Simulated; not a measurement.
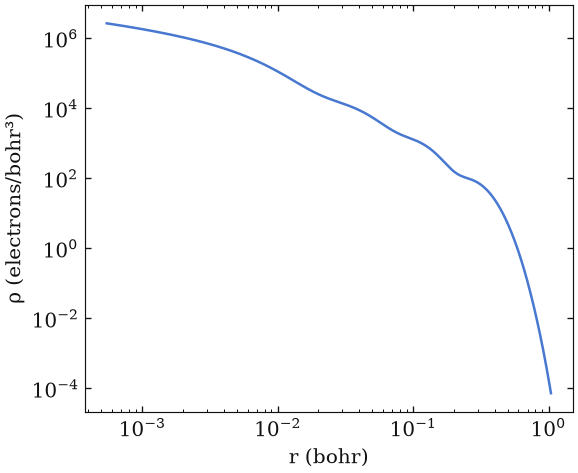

U⁴⁵⁺ (Z = 92, 47 electrons); electrons: [Kr] 4d10 4f1 (4f5/2: 1). All numbers are computed, not measured: Dirac Kohn-Sham, BLYP, spin-unpolarised, spherical densities, finite nucleus (the in-house radial solver).

The plot shows the electron density ρ(r) on a logarithmic scale.

### Read the plot.

The density falls from 2.7×10⁶ electrons/bohr³ at the inner end (r = 0.00055 bohr) to 0.001 at r = 0.923 bohr, a common measure of the size of an atom or ion. The steps in the slope mark the shells; the radial density has its minima at 0.018, 0.075 and 0.22 bohr.

Time and hardware: the run behind this took 0.1 s on one thread (processor not recorded).
